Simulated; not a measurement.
# Scatterers in a linear Tc chain

Which defect blocks the current most, and in which spin?

Calculated with an electronic-structure code; DFT PBEsol, plane waves, PAW; relaxation of a chain's period, in the first sound run; inputs show where later runs differ.

### 1. Set-up

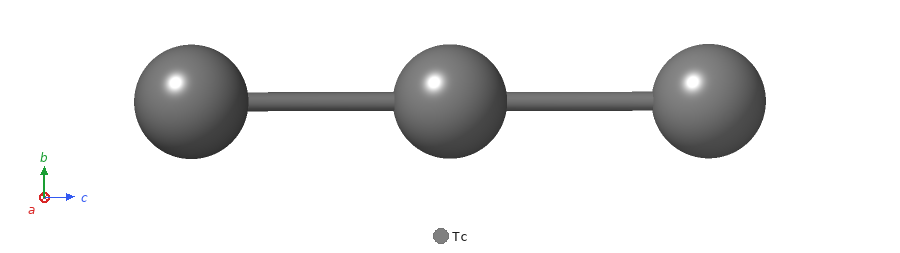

The cell as given, from the side, with the c axis across the page (technetium grey). 1×1×2 cells are drawn. Some periodic images of atoms are drawn too.

The cell holds 1 atom: 1 Tc. Its edges and angles: a = 7.500 Å, b = 7.500 Å, c = 2.734 Å, α = 90.0°, β = 90.0°, γ = 90.0°. Vacuum lies along a and b. The structure's axis is c.

### 2. Relaxing the period

Band widths follow the bond lengths, so the chain is relaxed first. The atoms and the third cell vector are free; the box across stays fixed as vacuum. Moments are seeded so that a magnetic state can form if it lies lower. A Fermi-Dirac smearing is set since the result may be a metal. The pressure printed is a third of the stress's trace over the whole box, vacuum included; only the stress along the axis is relaxed.

input.yaml reads:

```yaml
crystal:
  lattice:
    - [7.5, 0.0, 0.0]
    - [0.0, 7.5, 0.0]
    - [0.0, 0.0, 2.7342]
  atoms:
    - { symbol: Tc, position: [0.5, 0.5, 0.0], spin: 2.0 }
magnetization:
  spin_polarized: true
kpoints:
  mp_grid: { grid: [1, 1, 30] }
scf:
  occupations: { method: fermi_dirac, width: 0.05 }
hamiltonian:
  xc: pbesol
relax:
  cell: { fix: [a, b, alpha, beta, gamma] }
  max_steps: 60
```

Launch:

```sh
$ dft run input.yaml --threads 4 --pin off --max-ram 8192MiB --backend cpu --events-out ev --progress --plain --runs-dir out
```

Numbers of over 12 decimals in the logs are rounded to 6 here.

The program printed:

```text
Engine: dft, aarch64-unknown-linux-gnu
Pseudopotentials: kind: paw
Pseudopotential: Tc, paw, valence charge 15, recommended cutoff 500 eV (normal), Tc.paw
Functional definition: PBEsol
  exchange = pbesol_x
  correlation = pbesol_c
Crystal: 1 atoms, lattice volume = 153.799 Å³
Basis set: ecut = 500 eV, 3865 PW (Γ), exchange–correlation on 120×120×40 points (8 copies of the dense FFT grid, shifted against one another)
Bands: 13, of which v1, the nominal top of the filled ones, is band 8 counted from 1 (7 counted from 0)
Symmetry: 16 space group operations
Space group: P4/mmm (ITA 123), of the structure as read, at distance tolerance 5.4e-5 Å
Magnetic group: BNS 123.339 (UNI 999), of the structure as read, at distance tolerance 5.4e-5 Å
k-points: 16 of 30
Non-local potential: Tc, projectors of the file, l = 0: 3, l = 1: 3, l = 2: 2, l = 3: 2
PAW form: soft (Blöchl's): semilocal exchange-correlation on the pseudo side does not see the compensation charge
PAW frozen core: Tc, regenerated for the run's functional, and the local potential with it (the file was generated under x = pbe(κ = 0.804, μ = 0.219515), c = pbe(β = 0.066725))
PAW one-centre angular grid: Tc, 590 points (default); XC on 64 Gauss nodes
Initial density: superposition of atomic densities (neutral atoms: chi_scale 0, normalization atom)
Starting moments: Σ|m| = 2 μB on 1 of 1 site
Initial wavefunctions: pseudopotential atomic-orbital guess
Functional: x = pbesol(κ = 0.804, μ = 0.123457), c = pbesol(β = 0.046)
SCF iter   1: F=—  HF=-5331.494323 eV  |F-HF|=—  |Δ(HF+E_count)|=         —  Δρ=1.89e-2 (↑1.75e-2 ↓1.89e-2)  dr2=1.29e0  dr2_m=3.33e-1  M=2.537 μB ∫|m|=2.537 μB  β_m=0.30  ethr=3.10e-3  ⟨swp⟩=5.6  Hψ=2248  notcnv=0
Mixer restart at iter 1: flushing history
preconditioner: auto → LDOS  [metal: Δε(μ)=0.060 eV  Ē_g=4.716 eV  σ=0.050 eV  W_gap=0.29  n_scr=12 (ndim 8)  ℏωp=7.9 eV  f_vac=0.616  D(μ)=4.31/eV (n_scr^D=20)]
spin=Collinear: LDOS preconditioning applied to the charge; magnetization (m = ρ↑ − ρ↓) channel mixes plain (no charge-response kernel on spin).
SCF iter   2: F=—  HF=-5331.591769 eV  |F-HF|=—  |Δ(HF+E_count)|=   9.74e-2  Δρ=1.33e-2 (↑1.28e-2 ↓1.33e-2)  dr2=6.67e-1  dr2_m=1.76e-1  M=2.665 μB ∫|m|=2.665 μB  β_m=0.65  ethr=3.10e-3  ⟨swp⟩=2.2  Hψ=840  notcnv=0  defer=2
SCF iter   3: F=—  HF=-5331.774429 eV  |F-HF|=—  |Δ(HF+E_count)|=   1.83e-1  Δρ=5.72e-3 (↑5.72e-3 ↓5.16e-3)  dr2=5.99e-2  dr2_m=3.28e-2  M=3.212 μB ∫|m|=3.212 μB  β_m=0.82  ethr=3.10e-3  ⟨swp⟩=2.9  Hψ=815  notcnv=0  defer=2
SCF iter   4: F=—  HF=-5331.908019 eV  |F-HF|=—  |Δ(HF+E_count)|=         —  Δρ=5.86e-3 (↑5.86e-3 ↓4.35e-3)  dr2=2.58e-2  dr2_m=3.20e-2  M=3.741 μB ∫|m|=3.741 μB  β_m=0.82  ethr=3.99e-4  ⟨swp⟩=3.4  Hψ=1046  notcnv=0  defer=4
Mixer restart at iter 4: flushing history
SCF iter   5: F=—  HF=-5331.904303 eV  |F-HF|=—  |Δ(HF+E_count)|=   3.72e-3  Δρ=1.88e-3 (↑1.88e-3 ↓1.10e-3)  dr2=3.31e-3  dr2_m=2.79e-3  M=3.780 μB ∫|m|=3.780 μB  β_m=0.91  ethr=1.72e-4  ⟨swp⟩=2.6  Hψ=774  notcnv=0  defer=4
SCF iter   6: F=—  HF=-5331.904486 eV  |F-HF|=—  |Δ(HF+E_count)|=   1.82e-4  Δρ=5.72e-4 (↑5.72e-4 ↓2.60e-4)  dr2=8.58e-4  dr2_m=1.55e-4  M=3.814 μB ∫|m|=3.814 μB  β_m=0.90  ethr=2.20e-5  ⟨swp⟩=2.2  Hψ=639  notcnv=0  defer=4
SCF iter   7: F=—  HF=-5331.904427 eV  |F-HF|=—  |Δ(HF+E_count)|=   5.93e-5  Δρ=1.39e-4 (↑1.39e-4 ↓1.18e-4)  dr2=2.34e-5  dr2_m=1.80e-5  M=3.814 μB ∫|m|=3.814 μB  β_m=0.95  ethr=5.72e-6  ⟨swp⟩=2.2  Hψ=719  notcnv=0  defer=4
SCF iter   8: F=—  HF=-5331.904444 eV  |F-HF|=—  |Δ(HF+E_count)|=   1.76e-5  Δρ=2.49e-5 (↑2.49e-5 ↓2.07e-5)  dr2=3.43e-6  dr2_m=4.81e-8  M=3.813 μB ∫|m|=3.813 μB  β_m=0.91  ethr=1.56e-7  ⟨swp⟩=2.5  Hψ=796  notcnv=0  defer=4
SCF iter   9: F=—  HF=-5331.904445 eV  |F-HF|=—  |Δ(HF+E_count)|=   5.57e-7  Δρ=4.53e-6 (↑4.53e-6 ↓2.64e-6)  dr2=7.51e-8  dr2_m=7.17e-9  M=3.813 μB ∫|m|=3.813 μB  β_m=0.96  ethr=2.29e-8  ⟨swp⟩=2.2  Hψ=633  notcnv=0  defer=4
SCF iter  10: F=-5331.904445 eV  HF=-5331.904445 eV  |F-HF|=1.48e-9  |Δ(HF+E_count)|=   5.61e-8  Δρ=1.22e-6 (↑1.22e-6 ↓4.22e-7)  dr2=2.15e-9  dr2_m=8.23e-10  M=3.813 μB ∫|m|=3.813 μB  ethr=5.01e-10  ⟨swp⟩=2.2  Hψ=1378  notcnv=0
SCF 1 converged in 10 iterations: F = -5331.904445 eV  dr2 = 2.15e-9
  greatest PAW one-centre occupation: 0.990 electrons in one spin orbital (limit 2), on the Tc atom at site 0 (counted from 0), in its partial waves of l = 0
relax step   1: F+E_penalty+E_count = -5331.90444482 eV  Δ(F+E_penalty+E_count) = +0.000e0 eV  max|allowed force component| = 0.000e0 eV/Å  Δτ_max = 0.0000 Å  P = -1.582 GPa  Ω = 153.799 Å³  fix = [a, b, alpha, beta, gamma]  reactions: a -0.142, b -0.142 GPa  (10 SCF iters, dr2 threshold 1.00e-7 eV, accepted)
Crystal: 1 atoms, lattice volume = 146.301 Å³
Basis set: ecut = 500 eV, 3745 PW (Γ), exchange–correlation on 120×120×40 points (8 copies of the dense FFT grid, shifted against one another)
Initial density: handed on by an earlier stage of this run
Starting moments: Σ|m| = 2 μB on 1 of 1 site; this step starts from the density that it was given
Initial wavefunctions: those handed on with the density
iter 1 solved again at ethr=1.08e-4 eV; its pass at ethr=3.10e-3 eV (dr2=1.62e-2 eV) is discarded
SCF iter   1: F=—  HF=-5332.137912 eV  |F-HF|=—  |Δ(HF+E_count)|=         —  Δρ=6.79e-3 (↑6.79e-3 ↓4.44e-3)  dr2=1.70e-2  dr2_m=3.74e-2  M=3.462 μB ∫|m|=3.462 μB  β_m=0.30  ethr=1.08e-4  ⟨swp⟩=1.0  Hψ=2923  notcnv=0
preconditioner: auto → LDOS  [metal: Δε(μ)=0.061 eV  Ē_g=5.072 eV  σ=0.050 eV  W_gap=0.29  n_scr=12 (ndim 8)  ℏωp=8.1 eV  f_vac=0.660  D(μ)=2.43/eV (n_scr^D=12)]
spin=Collinear: LDOS preconditioning applied to the charge; magnetization (m = ρ↑ − ρ↓) channel mixes plain (no charge-response kernel on spin).
SCF iter   2: F=—  HF=-5332.129391 eV  |F-HF|=—  |Δ(HF+E_count)|=   8.52e-3  Δρ=4.76e-3 (↑4.76e-3 ↓3.22e-3)  dr2=7.57e-3  dr2_m=1.90e-2  M=3.457 μB ∫|m|=3.457 μB  β_m=0.65  ethr=1.08e-4  ⟨swp⟩=2.2  Hψ=542  notcnv=0
SCF iter   3: F=—  HF=-5332.122492 eV  |F-HF|=—  |Δ(HF+E_count)|=   6.90e-3  Δρ=5.21e-4 (↑5.21e-4 ↓3.65e-4)  dr2=1.85e-4  dr2_m=1.93e-4  M=3.425 μB ∫|m|=3.425 μB  β_m=0.75  ethr=5.05e-5  ⟨swp⟩=2.3  Hψ=769  notcnv=0
SCF iter   4: F=—  HF=-5332.122751 eV  |F-HF|=—  |Δ(HF+E_count)|=   2.58e-4  Δρ=1.45e-4 (↑1.45e-4 ↓1.05e-4)  dr2=3.63e-5  dr2_m=1.34e-5  M=3.412 μB ∫|m|=3.412 μB  β_m=0.87  ethr=1.24e-6  ⟨swp⟩=2.5  Hψ=757  notcnv=0
[...]
relax step   5: F+E_penalty+E_count = -5332.91277276 eV  Δ(F+E_penalty+E_count) = -2.820e-1 eV  max|allowed force component| = 0.000e0 eV/Å  Δτ_max = 0.0000 Å  P = -1.293 GPa  Ω = 123.808 Å³  energy of the carried Pulay correction = +6.096e-4 eV  fix = [a, b, alpha, beta, gamma]  reactions: a -0.222, b -0.222 GPa  (12 SCF iters, dr2 threshold 1.00e-7 eV, accepted)
[...]
relax step   6: F+E_penalty+E_count = -5332.86487683 eV  Δ(F+E_penalty+E_count) = +4.790e-2 eV  max|allowed force component| = 0.000e0 eV/Å  Δτ_max = 0.0000 Å  P = +1.965 GPa  Ω = 116.310 Å³  energy of the carried Pulay correction = +7.750e-4 eV  fix = [a, b, alpha, beta, gamma]  (8 SCF iters, dr2 threshold 1.00e-7 eV, rejected (line search))
[...]
relax step   7: F+E_penalty+E_count = -5332.94666351 eV  Δ(F+E_penalty+E_count) = -3.389e-2 eV  max|allowed force component| = 0.000e0 eV/Å  Δτ_max = 0.0000 Å  P = -0.341 GPa  Ω = 121.174 Å³  energy of the carried Pulay correction = +6.670e-4 eV  fix = [a, b, alpha, beta, gamma]  reactions: a -0.224, b -0.224 GPa  (10 SCF iters, accepted)
[...]
relax step   8: F+E_penalty+E_count = -5332.94750719 eV  Δ(F+E_penalty+E_count) = -8.437e-4 eV  max|allowed force component| = 0.000e0 eV/Å  Δτ_max = 0.0000 Å  P = -0.125 GPa  Ω = 120.645 Å³  energy of the carried Pulay correction = +6.786e-4 eV  fix = [a, b, alpha, beta, gamma]  reactions: a -0.225, b -0.225 GPa  (7 SCF iters, dr2 threshold 1.00e-7 eV, accepted)
[...]
relax step   9: F+E_penalty+E_count = -5332.94751982 eV  Δ(F+E_penalty+E_count) = -1.263e-5 eV  max|allowed force component| = 0.000e0 eV/Å  Δτ_max = 0.0000 Å  P = -0.150 GPa  Ω = 120.705 Å³  energy of the carried Pulay correction = +6.773e-4 eV  fix = [a, b, alpha, beta, gamma]  reactions: a -0.225, b -0.225 GPa  (6 SCF iters, dr2 threshold 1.40e-8 eV, accepted)
Basis set: ecut = 500 eV, 3055 PW (Γ), exchange–correlation on 120×120×32 points (8 copies of the dense FFT grid, shifted against one another)
Initial wavefunctions: pseudopotential atomic-orbital guess (no wavefunctions were taken with the density)
iter 1 solved again at ethr=1.42e-7 eV; its pass at ethr=3.10e-3 eV (dr2=2.13e-5 eV) is discarded
SCF iter   1: F=—  HF=-5332.947255 eV  |F-HF|=—  |Δ(HF+E_count)|=         —  Δρ=3.53e-5 (↑3.53e-5 ↓3.53e-5)  dr2=1.00e-6  dr2_m=6.78e-12  M=-0.000 μB ∫|m|=0.000 μB  β_m=0.65  ethr=1.42e-7  ⟨swp⟩=3.8  Hψ=3666  notcnv=0
preconditioner: auto → Resta (q_TF=auto, 1.927 Å⁻¹)  ε∞=2.9  [insulator: Δε(μ)=0.229 eV  Ē_g=6.560 eV  σ=0.050 eV  W_gap=0.74  n_scr=20 (ndim 8)  ℏωp=8.9 eV  f_vac=0.661  D(μ)=1.44/eV (n_scr^D=8)  ε∞_Penn≈2.9  vacuum switching on, ρ_ref=3.1e-3 e/Å³]
spin=Collinear: Resta preconditioning applied to the charge; magnetization (m = ρ↑ − ρ↓) channel mixes plain (no charge-response kernel on spin).
SCF iter   2: F=—  HF=-5332.947256 eV  |F-HF|=—  |Δ(HF+E_count)|=   6.44e-7  Δρ=1.26e-5 (↑1.26e-5 ↓1.26e-5)  dr2=1.26e-7  dr2_m=1.63e-12  M=-0.000 μB ∫|m|=0.000 μB  β_m=0.51  ethr=6.69e-9  ⟨swp⟩=2.8  Hψ=648  notcnv=0
SCF iter   3: F=—  HF=-5332.947256 eV  |F-HF|=—  |Δ(HF+E_count)|=   4.99e-7  Δρ=6.44e-6 (↑6.43e-6 ↓6.44e-6)  dr2=4.38e-8  dr2_m=7.66e-13  M=-0.000 μB ∫|m|=0.000 μB  β_m=0.75  ethr=8.40e-10  ⟨swp⟩=2.1  Hψ=528  notcnv=0
SCF iter   4: F=—  HF=-5332.947256 eV  |F-HF|=—  |Δ(HF+E_count)|=   3.39e-7  Δρ=1.42e-6 (↑1.41e-6 ↓1.42e-6)  dr2=1.38e-8  dr2_m=8.75e-14  M=-0.000 μB ∫|m|=0.000 μB  β_m=0.88  ethr=2.92e-10  ⟨swp⟩=2.9  Hψ=644  notcnv=0
SCF iter   5: F=—  HF=-5332.947257 eV  |F-HF|=—  |Δ(HF+E_count)|=   3.04e-8  Δρ=3.44e-7 (↑3.44e-7 ↓3.44e-7)  dr2=6.72e-10  dr2_m=3.16e-15  M=0.000 μB ∫|m|=0.000 μB  β_m=0.92  ethr=9.18e-11  ⟨swp⟩=2.0  Hψ=614  notcnv=0
SCF iter   6: F=—  HF=-5332.947256 eV  |F-HF|=—  |Δ(HF+E_count)|=   2.85e-8  Δρ=7.94e-8 (↑7.94e-8 ↓7.91e-8)  dr2=2.58e-11  dr2_m=1.50e-16  M=-0.000 μB ∫|m|=0.000 μB  β_m=0.96  ethr=4.48e-12  ⟨swp⟩=2.1  Hψ=624  notcnv=0
SCF iter   7: F=—  HF=-5332.947256 eV  |F-HF|=—  |Δ(HF+E_count)|=  9.46e-11  Δρ=1.45e-8 (↑1.42e-8 ↓1.45e-8)  dr2=2.60e-12  dr2_m=6.81e-17  M=-0.000 μB ∫|m|=0.000 μB  β_m=0.98  ethr=1.00e-12  ⟨swp⟩=2.0  Hψ=514  notcnv=0
SCF iter   8: F=-5332.947256 eV  HF=-5332.947256 eV  |F-HF|=1.82e-12  |Δ(HF+E_count)|=  3.64e-12  Δρ=2.73e-9 (↑2.65e-9 ↓2.73e-9)  dr2=6.52e-14  dr2_m=2.68e-18  M=-0.000 μB ∫|m|=0.000 μB  ethr=1.00e-12  ⟨swp⟩=3.9  Hψ=1494  notcnv=0
the starting moments were not kept: the SCF closed with an absolute magnetisation of 3.5e-9 μB, where they sum to 2 μB in size (1 site). That is at most 0.1 of that sum. Measured as dr2_m measures the in/out step, that magnetisation stands 4.5e-18 eV from none, at or under the dr2_threshold of 1.0e-11 eV: it is no larger than a step whose dr2_m would equal this threshold.
SCF 10 converged in 8 iterations: F = -5332.947256 eV  dr2 = 6.52e-14
relax step  10: F+E_penalty+E_count = -5332.94725648 eV  Δ(F+E_penalty+E_count) = +2.633e-4 eV  max|allowed force component| = 0.000e0 eV/Å  Δτ_max = 0.0000 Å  P = -0.151 GPa  Ω = 120.705 Å³  fix = [a, b, alpha, beta, gamma]  reactions: a -0.225, b -0.225 GPa  stress off target by 2.64e-3 GPa on what of the cell is left free  SCF on the basis re-selected at this cell (its energy is not comparable with the rows above)  (8 SCF iters)
basis re-selected at this cell: Δ(F+E_penalty+E_count) = +2.633e-4 eV, ΔP = -0.001 GPa vs the last step (what re-selecting the basis moved, of the pressure what is left beyond the Pulay correction that the steps carried, after the strain that the cell walked since its last selection, with what the two solves' SCF thresholds leave and, on support functions, any second-order correction that the steps lacked; it is no measure of the basis error at this ecutwfc). The dense FFT grid was sized anew with the basis: this SCF ran on 60×60×16 points, the steps before it on 60×60×20, so part of this shift can come from that change (see relax.cell in the input reference). [rest of the remark cut]
SCF converged after 8 iterations
Magnetization: -0.0000 μB (7.5000 up, 7.5000 down)
Absolute magnetization: 0.0000 μB (∫|ρ↑−ρ↓|, with the PAW one-centre terms)
Spin contamination: 0.0000 ħ² per cell (⟨S²⟩ above its minimum at these occupations)
Per-site moments (μB) at R_I (Å): [(-2.037359244234927e-9, 0.885173)]
Free energy (F): -5332.947256 eV
Harris-Foulkes:  -5332.947256 eV  (|F-HF|=1.82e-12)
Internal energy: -5332.934816 eV  (E = F + TS)
E sigma→0 (E₀):  -5332.941036 eV
Entropy (-TS):   -0.012440 eV (-12.440 meV/atom)
Fermi energy:    -1.647640 eV
--- Per-component energies (eV) ---
  E_band       = -404.023331
  E_kinetic    = 627.295066
  E_local      = -4153.099323  (includes V_loc(G=0)·N_el)
  E_nonlocal   = 289.661006
  E_hartree    = 1621.751169
  E_xc         = -234.400615
  E_vxc        = -289.352251  (∫ρ·V_xc dr)
  E_paw        = -3219.983786  (= ΣΔE_a)
  E_vpaw       = -122.030175  (= ΣTr[D̂ρ^β])
  E_aug_tail   = -0.000012  (compensation charges beyond the density's cutoff)
  E_ewald      = -264.385167
  E_core_change = 0.226845  (= ΣΔE_core)
  E_smearing   = -0.012440  (= −TS)
  E_closure    = 0.000000  (closes the sum)
  Σ components = -5332.947256   (vs F -5332.947256, Δ=0.00e0)
--- Forces (eV/Å), atoms counted from 1 ---
  atom   1  Tc     0.00000000    -0.00000000     0.00000000
  max |Σ_I F_I| component: 8.84e-29 eV/Å
--- Stress (GPa, compression-positive) ---
       -0.225498       0.000000       0.000000
        0.000000      -0.225498       0.000000
        0.000000       0.000000      -0.002636
  P = ⅓ Tr σ = -0.1512 GPa (-1.512 kbar)
--- Relaxed structure (9 steps of the walk, 8 accepted, 1 SCFs on fresh bases) ---
  F+E_penalty+E_count = -5332.94725648 eV   max|allowed force component| = 0.000e0 eV/Å   (the final SCF, on the basis selected at the relaxed cell)
  cell:  # Å, volume = 120.7054 Å³
    - [7.5, 0.0, 0.0]
    - [0.0, 7.5, 0.0]
    - [0.0, 0.0, 2.145874]
  atoms:
    - { symbol: Tc, position: [0.5, 0.5, 0.0] }
```

Run time: 17 s. Hardware: 4 threads of Arm Neoverse V1, shared host; peak memory 0.46 GiB.

Relaxation path:

```
step  energy less that of the first step (eV)  largest force component (eV/Å)  pressure (GPa)  volume (Å³)
   1                                   0.0000                          0.0000           -1.58       153.80
   2                                  -0.2184                          0.0000           -1.71       146.30
   3                                  -0.4808                          0.0000           -2.02       138.80
   4                                  -0.7263                          0.0000           -1.52       131.31
   5                                  -1.0083                          0.0000           -1.29       123.81
   6                                  -0.9604                          0.0000            1.96       116.31
   7                                  -1.0422                          0.0000           -0.34       121.17
   8                                  -1.0431                          0.0000           -0.12       120.64
   9                                  -1.0431                          0.0000           -0.15       120.71
 10*                                  -1.0428                          0.0000           -0.15       120.71
```

Relaxation steps marked * repeat the geometry before them on a plane-wave basis chosen anew for their cell, so energy and pressure can jump there. Relaxation step 6 was tried and not accepted.

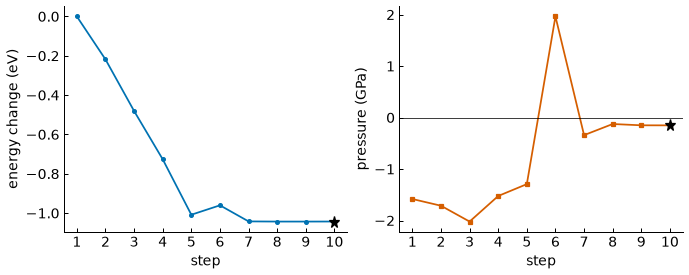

Energy and pressure along the relaxation. Stars mark steps on a basis chosen anew.

```
cell as run  before  after   change
      c (Å)   2.734  2.146  -21.5 %
```

The relaxed structure:

```xyz
1
Lattice="7.5000 0.0000 0.0000 0.0000 7.5000 0.0000 0.0000 0.0000 2.1459" Properties=species:S:1:pos:R:3
Tc    3.7500    3.7500    0.0000
```

This step gave:

- energy at zero smearing: -5332.9410 eV
- cell length along the wire: 2.146 Å

The cell's length comes to 2.146 Å with no moment. That is -22 % against the start, more than a small adjustment.

The cell shrank by 21.5 % in its periodic edges.

(Part 1 of 6 ends here.)

[Logs are printed without paths, hosts, clocks, repeated set-up lines and the standing remarks that a program may print on its own settings, such as how far it seeks lower states.]

[Hosts, paths, dates, database ids (printed as entryN), source tags and the programs' standing remarks are cut or masked in the printed files.]
